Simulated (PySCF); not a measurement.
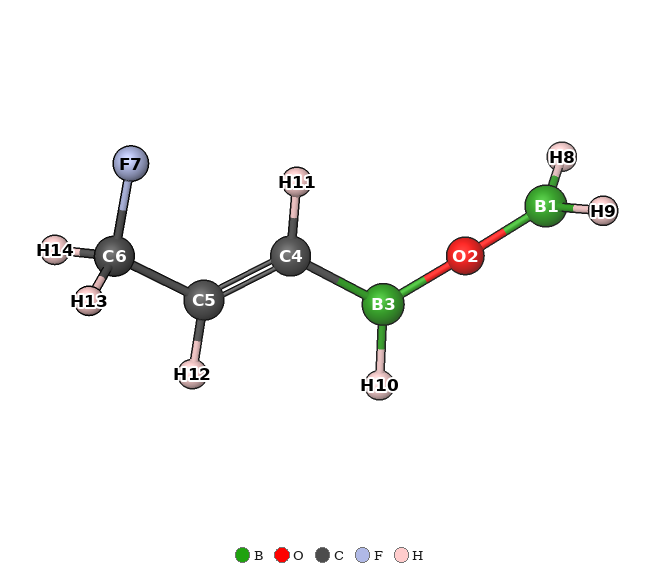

The computed structure is the end point of a GFN2-xTB optimisation. No frequency run is at hand to confirm it as a minimum. Level of theory: B3LYP/pcJ-1 indirect spin-spin coupling, non-relativistic, gas phase (PySCF 2.14.0). Isotopes: 11B, 13C, 19F, 1H, 17O.

Give the spin–spin coupling constants of these pairs, with the number of bonds between them: B1/H8, B3/C4, C6/F7, F7/H14, F7/H13, B1/H10, B3/H9, B3/H8, F7/H12.

```json
{"pair": "B1, H8", "bonds apart": "1", "J (Hz)": "146.5"}
{"pair": "B3, C4", "bonds apart": "1", "J (Hz)": "72.7"}
{"pair": "C6, F7", "bonds apart": "1", "J (Hz)": "−231.0"}
{"pair": "F7, H14", "bonds apart": "2", "J (Hz)": "52.9"}
{"pair": "F7, H13", "bonds apart": "2", "J (Hz)": "52.9"}
{"pair": "B1, H10", "bonds apart": "3", "J (Hz)": "1.6"}
{"pair": "B3, H9", "bonds apart": "3", "J (Hz)": "1.4"}
{"pair": "B3, H8", "bonds apart": "3", "J (Hz)": "1.5"}
{"pair": "F7, H12", "bonds apart": "3", "J (Hz)": "22.9"}
```

Density functionals are unreliable for couplings to fluorine, so those rows may be far off.

The geometry is semi-empirical. Around B such bond lengths and angles can be off by a tenth of an ångström or more and by several degrees, and values that hang on the shape move with them.

The B3LYP/pcJ-1 indirect spin-spin coupling run behind this (14 atoms in its input) took 90 s of wall time on one thread of Arm Neoverse N1, with a peak memory of 1 GiB. The host was shared with other jobs, which can slow a run.
